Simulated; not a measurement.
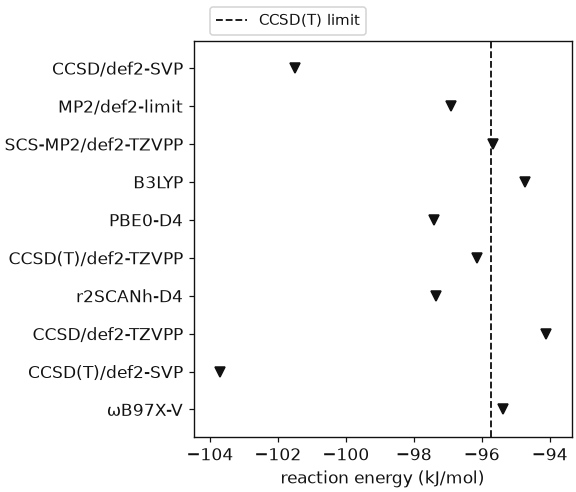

Electronic reaction energy of C₂H₈BSb (BC[CH2][SbH2]) + CH₅ClSSi (C[SiH](S)Cl) → CH₆BClSSi (BS[SiH](C)Cl) + C₂H₇Sb (C[CH2][SbH2]) (SMILES in brackets) at several levels (functionals in def2-TZVPP unless a basis is named), isolated molecules at PBE0-D4 triple-zeta geometries, minima by their frequencies, no zero-point or thermal terms. The line is frozen-core CCSD(T) at the basis limit (MP2 extrapolated from triple and quadruple zeta, plus CCSD(T) less MP2 in a smaller set). No dispersion term is added to B3LYP. The distance of CCSD/def2-SVP, SCS-MP2/def2-TZVPP, CCSD(T)/def2-TZVPP, CCSD/def2-TZVPP and CCSD(T)/def2-SVP to the limit includes basis error. Core potentials past Kr.

Question: What range do the values span, the line included?

Answer: From −103.7 kJ/mol (CCSD(T)/def2-SVP) to −94.1 kJ/mol (CCSD/def2-TZVPP).

Question: Which level comes closest to the line (CCSD(T) limit), and which misses most?

Answer: Closest SCS-MP2/def2-TZVPP (−95.7 kJ/mol), against −95.7 kJ/mol; farthest CCSD(T)/def2-SVP (−103.7 kJ/mol).

Known limits of this run: outer-core shells are correlated without core-valence functions, which makes the correlated values less sure; spin-orbit coupling is left out, and with Sb it can shift these values; one conformer of each flexible molecule.
